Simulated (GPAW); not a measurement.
# Monolayer ZrS₂: density minus free atoms

Monolayer ZrS₂, with a = 3.681 Å in the plane. Plotted is the PBE density from GPAW (a 600 eV cutoff and 8 × 8 × 1 k-points) minus the superposed densities of free spherical atoms, in a plane that holds the shortest Zr–S distance. The geometry is the one relaxed with PBE. Green marks more electrons than in the free atoms, pink fewer; grey discs hide the 0.65 Å about each nucleus in or near the plane.

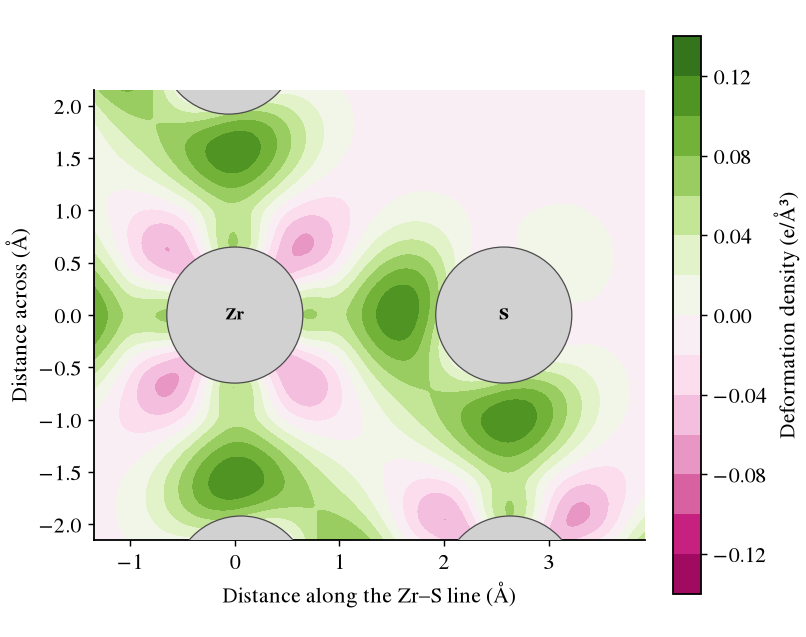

**Does electron density gather or thin out halfway between Zr and S?** It gathers: the map stands at 0.096 e/Å³ there.

**How far apart are Zr and S?** 2.57 Å, read along the horizontal axis.

**What would the map show for atoms that didn't interact?** Zero everywhere, since the free atoms' density is taken off.

This pile-up between the nuclei is the sign of a covalent bond. Summed over the region nearest to each atom, the charges are S −0.20 e and Zr +0.41 e (positive: electrons lost). In the whole cell, more than half an ångström from the nuclei, the deformation density runs from −0.118 to 0.123 e/Å³.

Values given without a source come from calculations.

Run time: 9.4 s on 4 MPI ranks of Arm Neoverse V1, shared host (GPAW, SCF and density, PBE, ZrS2, 3 atoms, k-mesh 8×8×1, cutoff 600 eV).
